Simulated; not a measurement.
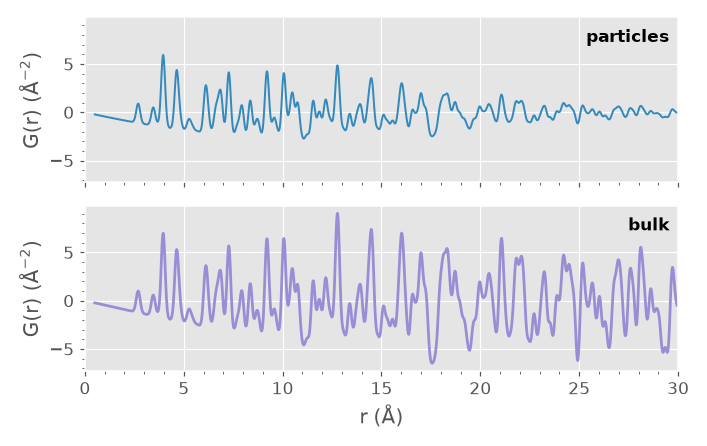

Simulated X-ray pair distribution function, G(r) = R(r)/r − 4πρ₀r, summed over the atomic distances of the structure with each pair weighted by the product of the atomic numbers (X-ray weights at Q = 0); every distance is a Gaussian of σ = 0.10 Å, for spherical particles of FrLuS₂ with the bulk structure: the bulk G(r) is multiplied by the envelope of a sphere of diameter D, 1 − 3r/2D + r³/2D³, with no surface relaxation. The number density is 0.0364 atoms per Å³. Structure used: coordinates from a relaxation at fixed volume with DFT PBEsol, scalar-relativistic, plane waves, PAW; the starting structure was generated, so it need not be a known form of this composition.

### How large are the particles?

About 40 Å: the amplitude is half of the bulk value at r ≈ 13.9 Å.

### Roughly how many atoms does one particle hold?

About 1200 (number density 0.0364 Å⁻³ times πD³/6).

Run time: a run of the PBEsol fixed-volume relaxation behind this (4 atoms in its input) needed 16 s (wall time) on 4 threads of Arm Neoverse V1, with a peak memory of 0.89 GiB. The host was shared with other jobs. The program was a development build.
